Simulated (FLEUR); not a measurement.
# 1 ML V on Pt(001), 1 substrate layers: parallel and opposed starts

Aim: find out whether 1 ML V on Pt(001), 1 substrate layers carries moments, and which collinear order costs least.

Calculated with FLEUR MaX-R8.1; LDA (VWN); all-electron FLAPW film, Dirac cores, scalar-relativistic bands.

## Step 1: The structure

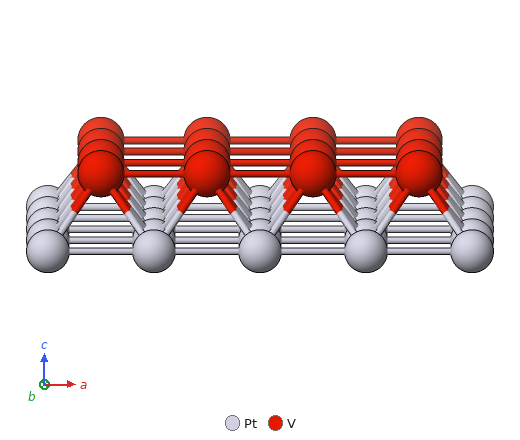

Start, viewed nearly edge on; platinum light grey, vanadium red. 4×4×1 cells are drawn. Some periodic images of atoms are drawn too.

The cell holds 2 atoms: 1 Pt and 1 V. Its edges and angles: a = 2.773 Å, b = 2.773 Å, c = 15.894 Å, α = 90.0°, β = 90.0°, γ = 90.0°. Pseudomorphic film on a typed substrate lattice, hard-sphere layer spacings, unrelaxed. Vacuum lies along c.

Coordinates:

```cif
data_structure
_symmetry_space_group_name_H-M 'P 1'
_symmetry_Int_Tables_number 1
_cell_length_a 2.7731
_cell_length_b 2.7731
_cell_length_c 15.8945
_cell_angle_alpha 90.000
_cell_angle_beta 90.000
_cell_angle_gamma 90.000
_cell_volume 122.23
loop_
_atom_site_label
_atom_site_type_symbol
_atom_site_fract_x
_atom_site_fract_y
_atom_site_fract_z
_atom_site_occupancy
Pt1 Pt 0.00000 0.00000 0.44040 1
V2 V 0.50000 0.50000 0.55959 1
```

## Step 2: Order 1, typed as ferro ++

The parallel start is the test of whether parallel moments hold.

inpgen writes inp.xml from crystal.txt; cutoffs, mixing, functional, smearing and local orbitals are then set in the file. The k list default-1 (kpts.xml, not shown) is a Γ-centred 10×10×1 mesh; where the ranks do not divide the number of points, some are split in two of half the weight. The seed on Pt dies away in this run, so the pattern is judged on the other seeded atoms.

inp.xml

```
<?xml version="1.0" encoding="UTF-8" standalone="no"?>
<fleurInput fleurInputVersion="0.39">
   <comment>
      VPt
   </comment>
   <calculationSetup>
      <cutoffs Kmax="3.6" Gmax="10.8" GmaxXC="10.8" numbands="0"/>
      <scfLoop itmax="120" minDistance="0.00002" maxIterBroyd="15" imix="Anderson" alpha="0.03" precondParam="0.0" spinf="2.0" sdNocoIR="T"/>
      <coreElectrons ctail="T" frcor="F" kcrel="0" coretail_lmax="0"/>
      <xcFunctional name="vwn" relativisticCorrections="F"/>
      <magnetism jspins="2"/>
      <soc l_soc="F" theta="0.0" phi="0.0" spav="F"/>
      <expertModes spex="0" secvar="F"/>
      <geometryOptimization l_f="F" forcealpha="1.0" forcemix="BFGS" epsdisp="0.00001" epsforce="0.00001"/>
      <ldaU l_linMix="F" mixParam="0.05" spinf="1.0"/>
   </calculationSetup>
   <cell>
      <bzIntegration valenceElectrons="29.0" mode="hist" fermiSmearingEnergy="0.00183747">
         <kPointListSelection listName="default-1"/>
         <xi:include xmlns:xi="http://www.w3.org/2001/XInclude" href="kpts.xml"> </xi:include>
      </bzIntegration>
      <xi:include xmlns:xi="http://www.w3.org/2001/XInclude" href="sym.xml"> </xi:include>
      <filmLattice scale="1.0" dVac="9.28" dTilda="11.78">
         <bravaisMatrixFilm>
            <row-1>    5.2404580976381219     0.0000000000000000</row-1>
            <row-2>    0.0000000000000000     5.2404580976381219</row-2>
         </bravaisMatrixFilm>
         <vacuumEnergyParameters vacuum="1" spinUp="-.25" spinDown="-.25"/>
         <vacuumEnergyParameters vacuum="2" spinUp="-.25" spinDown="-.25"/>
      </filmLattice>
   </cell>
   <atomSpecies>
      <species name="Platinum (.600" element="Pt" atomicNumber="78">
         <mtSphere radius="2.45" gridPoints="811" logIncrement="0.016"/>
         <atomicCutoffs lmax="10" lnonsphr="8"/>
         <electronConfig flipSpins="F">
            <coreConfig>(1s1/2) (2s1/2) (2p1/2) (2p3/2) (3s1/2) (3p1/2) (3p3/2) (4s1/2) (3d3/2) (3d5/2) (4p1/2) (4p3/2) (5s1/2) (4d3/2) (4d5/2) (4f5/2) (4f7/2)</coreConfig>
            <valenceConfig>(5p1/2) (5p3/2) (6s1/2) (5d3/2) (5d5/2)</valenceConfig>
            <stateOccupation state="(6s1/2)" spinUp="0.5" spinDown="0.5"/>
            <stateOccupation state="(5d3/2)" spinUp="1.8" spinDown="1.8"/>
            <stateOccupation state="(5d5/2)" spinUp="3.0" spinDown="2.4"/>
         </electronConfig>
         <energyParameters s="6" p="6" d="5" f="5"/>
         <lo type="SCLO" l="1" n="5" eDeriv="0"/>
      </species>
      <species name="Vanadium (1.501" element="V" atomicNumber="23">
         <mtSphere radius="2.45" gridPoints="811" logIncrement="0.015"/>
         <atomicCutoffs lmax="10" lnonsphr="8"/>
         <electronConfig flipSpins="F">
            <coreConfig>(1s1/2) (2s1/2) (2p1/2) (2p3/2)</coreConfig>
            <valenceConfig>(3s1/2) (3p1/2) (3p3/2) (4s1/2) (3d3/2) (3d5/2)</valenceConfig>
            <stateOccupation state="(3d3/2)" spinUp="0.6" spinDown="0.6"/>
            <stateOccupation state="(3d5/2)" spinUp="1.6505" spinDown="0.1495"/>
         </electronConfig>
         <energyParameters s="4" p="4" d="3" f="4"/>
         <lo type="SCLO" l="0" n="3" eDeriv="0"/>
         <lo type="SCLO" l="1" n="3" eDeriv="0"/>
      </species>
   </atomSpecies>
   <atomGroups>
      <atomGroup species="Platinum (.600">
         <filmPos label="                   1">.0000000000 .0000000000 -1.7900075032</filmPos>
         <force calculate="T" relaxXYZ="TTT"/>
      </atomGroup>
      <atomGroup species="Vanadium (1.501">
         <filmPos label="                   2">1.000/2.000 1.000/2.000 1.7900075032</filmPos>
         <force calculate="T" relaxXYZ="TTT"/>
      </atomGroup>
   </atomGroups>
   <output dos="F" band="F" slice="F">
      <bandDOS minEnergy="-.5*Htr" maxEnergy="0.5*Htr" sigma="0.015" storeEVData="T"/>
      <plotting iplot="0" polar="F">
         <plot TwoD="T" vec1="  1.0  0.0  0.0" vec2="  0.0  1.0  0.0" vec3="  0.0  0.0  1.0" zero="  0.0  0.0 -0.5" file="plot"/>
      </plotting>
      <moessbauerParams electricFieldGradient="F" isomerShift="F" coreHyperfine="F" valenceHyperfine="F"/>
   </output>
</fleurInput>
```

crystal.txt

```
VPt
&input film=T cartesian=F /
2.77313100000  0.00000000000  0.00000000000
0.00000000000  2.77313100000  0.00000000000
0.00000000000  0.00000000000  1.00000000000
1.8897261246
1.0 1.0 1.0

2
78 0.00000000000  0.00000000000  -1.79000750318 : 0.600
23 0.50000000000  0.50000000000  1.79000750318 : 1.501

&kpt div1=10 div2=10 div3=1 gamma=T /
```

The run is started by

```sh
> OMP_NUM_THREADS=1 inpgen -f crystal.txt > inpgen.log  # inp.xml is then edited as shown
> OMP_NUM_THREADS=1 mpirun -n 4 fleur_MPI > fleur.log
```

What it wrote:

```text
Welcome to FLEUR        (www.flapw.de)
      MaX-Release 8.1          (www.max-centre.eu)

 ========== k-point set info ==========
 Selected k-point list: default-1
 k-point list type: mesh
 0 x 0 x 0
 Number of k points: 24

 ------------Calculation Setup---------------------------
 Number of MPI-tasks      :            4
 Number of PE/node        :            4
 Number of OMP-threads    :            1
 k-points in parallel     :            4
 pe's per k-point         :            1
 No of k-point loops      :            6
 Eigenvalue solver        :       lapack
 Number of basis functions:          277
 Approximate size of matrices (H+S) per k-point:         0.002 GB
 --------------------------------------------------------
 Iteration:     1   Distance:      37.73430894 me/bohr^3
 Iteration:     2   Distance:      14.40750173 me/bohr^3
 Iteration:     3   Distance:      13.63253002 me/bohr^3
 Iteration:     4   Distance:       8.12053233 me/bohr^3
 Iteration:     5   Distance:       7.29112062 me/bohr^3
 Iteration:     6   Distance:       6.05575372 me/bohr^3
 Iteration:     7   Distance:       4.15742619 me/bohr^3
 Iteration:     8   Distance:       3.94683423 me/bohr^3
 Iteration:     9   Distance:       3.06093209 me/bohr^3
 Iteration:    10   Distance:       2.72436101 me/bohr^3
[... 35 iterations left out ...]
 Iteration:    46   Distance:       0.00163614 me/bohr^3
 Iteration:    47   Distance:       0.00117018 me/bohr^3
 Iteration:    48   Distance:       0.00084394 me/bohr^3
 Iteration:    49   Distance:       0.00110516 me/bohr^3
 Iteration:    50   Distance:       0.00037984 me/bohr^3
 Iteration:    51   Distance:       0.00010078 me/bohr^3
 Iteration:    52   Distance:       0.00009598 me/bohr^3
 Iteration:    53   Distance:       0.00006295 me/bohr^3
 Iteration:    54   Distance:       0.00003271 me/bohr^3
 Iteration:    55   Distance:       0.00000676 me/bohr^3

 ********************************************************************
 Run finished successfully
 Stop message:
   all done
 ********************************************************************

--- out.xml (last complete iteration) ---
<iteration numberForCurrentRun="   55" overallNumber="   55">
         [... left out ...]
         <bandgap value="0.0028364457" units="eV"/>
         <sumValenceSingleParticleEnergies value="-31.0515667442" units="Htr"/>
         <FermiEnergy value="-0.1765222526" units="Htr"/>
         <valenceDensity>
            <mtCharges spin="1">
               <mtCharge atomType="1" total="7.1349947" s="0.2614869" p="3.1100583" d="3.7459551" f="0.0136948"/>
               <mtCharge atomType="2" total="5.9258178" s="1.1533750" p="3.1063693" d="1.6495707" f="0.0123294"/>
            </mtCharges>
            <mtCharges spin="2">
               <mtCharge atomType="1" total="7.1439405" s="0.2649102" p="3.1083279" d="3.7537244" f="0.0133845"/>
               <mtCharge atomType="2" total="5.6111624" s="1.1502007" p="3.0983424" d="1.3469148" f="0.0116662"/>
            </mtCharges>
            <spinDependentCharge spin="1" total="14.6871775" interstitial="1.4943994" mtSpheres="13.0608126" vacuum1="0.0771842" vacuum2="0.0547814"/>
            <spinDependentCharge spin="2" total="14.3128227" interstitial="1.4466043" mtSpheres="12.7551029" vacuum1="0.0563306" vacuum2="0.0547849"/>
            <totalCharge value="29.0000002745"/>
         </valenceDensity>
         [... left out ...]
         <allElectronCharges>
            <spinDependentCharge spin="1" total="50.6871775" interstitial="1.4950714" mtSpheres="49.0601379" vacuum1="0.0771842" vacuum2="0.0547840"/>
            <spinDependentCharge spin="2" total="50.3128227" interstitial="1.4472764" mtSpheres="48.7544282" vacuum1="0.0563306" vacuum2="0.0547876"/>
            <totalCharge value="101.0000002649"/>
         </allElectronCharges>
         <magneticMomentsInMTSpheres units="muBohr">
            <globalMagMoment atomType="1" vec="0.00000   0.00000  -0.00895"/>
            <localMagMoment atomType="1" vec="0.00000   0.00000  -0.00895"/>
            <globalMagMoment atomType="2" vec="0.00000   0.00000   0.31466"/>
            <localMagMoment atomType="2" vec="0.00000   0.00000   0.31466"/>
         </magneticMomentsInMTSpheres>
         <moessbauerParams unitsHFF="kG" unitsIS="e/bohr^3" unitsEFG="Htr/bohr^2">
         </moessbauerParams>
         <totalEnergy value="   -19383.8258838075" units="Htr">
            <sumOfEigenvalues value="   -11929.7114574652">
               <coreElectrons value="-11898.6598907210"/>
               <valenceElectrons value="-31.0515667442"/>
            </sumOfEigenvalues>
            <densityCoulombPotentialIntegral value="-33461.0039938119"/>
            <densityEffectivePotentialIntegral value="-33978.9340081686"/>
            <chargeDenXCDenIntegral value="-390.2891131232"/>
            <FockExchangeEnergyValence value="0.0000000000"/>
            <FockExchangeEnergyCore value="0.0000000000"/>
            <atomTypeDependentContributions atomType="1">
               <electronNucleiInteractionDifferentMTs value="23162.4831576371"/>
               <MadelungTerm value="-20.5945930006"/>
            </atomTypeDependentContributions>
            <atomTypeDependentContributions atomType="2">
               <electronNucleiInteractionDifferentMTs value="1124.5554365824"/>
               <MadelungTerm value="-4.6241372615"/>
            </atomTypeDependentContributions>
            <tkbTimesEntropy value="0.0009575064"/>
            <freeEnergy value="-19383.8268413139"/>
            <extrapolationTo0K value="-19383.8263625607"/>
         </totalEnergy>
         <densityConvergence units="me/bohr^3">
            <chargeDensity spin="1" distance="0.0000045052"/>
            <chargeDensity spin="2" distance="0.0000041605"/>
            <overallChargeDensity distance="0.0000054381"/>
            <spinDensity distance="0.0000067557"/>
         </densityConvergence>
      </iteration>
```

It took 37 s on 4 MPI ranks of Intel Xeon 6975P-C (Granite Rapids), shared host; peak memory 0.32 GiB; 2.5 min of CPU time.

Spin moment in the muffin-tin sphere by atom:

```tsv
atom	spin moment in the muffin-tin sphere (μB)
Pt1	-0.009
V2	0.315
```

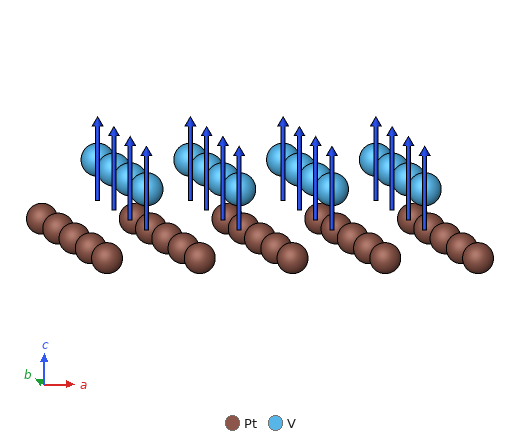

Spin moment in the muffin-tin sphere as arrows, the longest 0.315 μB. Up and down stand for the sign. Arrows give size and sign along the axis of quantisation, drawn up and down the page. 4×4×1 cells are drawn. Some periodic images of atoms are drawn too.

This step gave:

* free energy: -527460.7991 eV
* program's band gap on this mesh (in a metal only a level spacing): 0.002836 eV
* magnetization: 0.3744 μB
* final state: ferromagnetic

After 55 cycles the largest moment stands at 0.315 μB.

[end of part 1 of 4]

[Logs and program files are shortened in this print: banners, set-up blocks, solver, clock and traceback lines can be left out without a mark of their own.]

[Logs are printed without paths, hosts, clocks, repeated set-up lines and the standing remarks that a program may print on its own settings, such as how far it seeks lower states.]

[Hosts, paths, dates, database ids (printed as entryN), source tags and the programs' standing remarks are cut or masked in the printed files.]

[Where a cell is said to come from a database of computed structures, the database is the Materials Project.]
